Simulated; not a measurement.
Consider CO···CH2F2.

```tsv
atom	x (Å)	y (Å)	z (Å)
C	0.3529	0.2926	-2.2593
O	-0.3143	-0.0919	-3.0765
F	-1.0935	0.5861	0.6884
C	0.0463	-0.0076	1.1099
F	0.0683	-1.2745	0.6369
H	0.8995	0.5365	0.6975
H	0.0411	-0.0411	2.2029
```

Geometry: PBE0-D4/def2-TZVP.

All numbers below come from an electronic-structure code, RKS PBE0-D4/def2-TZVPPD.

### What will maps of the electron density and electron localisation function show?

C1···C4 (3.40 Å): the density falls to about 0.03 e/Å³ on the way; the ELF dips to about 0 between them (a non-bonded, intermolecular contact).
C–O (1.12 Å): the density is about 4.3 e/Å³ at the midpoint; the ELF peaks at about 0.85 between the atoms (a short, multiple covalent bond).
C–H (1.09 Å): ρ at the midpoint is about 2.2 e/Å³; the ELF climbs to about 1 towards the hydrogen, as it does in any bond to H: an ordinary covalent bond to hydrogen.

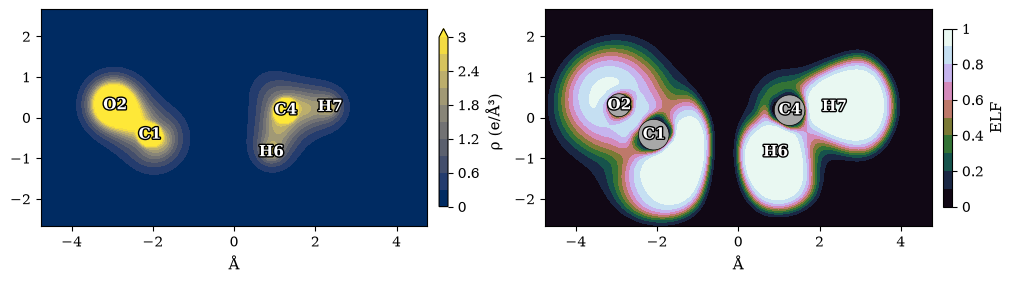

Computed electron density and electron localisation function on the plane of atoms H6, C4 and H7, in this order. Grey discs cover the atomic cores in the ELF map. 

Cost: a run of the PBE0-D4/def2-TZVPPD calculation behind this (7 atoms in its input) took 1.6 s of wall time on 4 threads of Intel Xeon Platinum 8375C. The command was `dft run in.yaml --threads 4 --pin off --events-out ev --progress --plain --max-ram 9574MiB`. The host was shared, and the program was a development build.
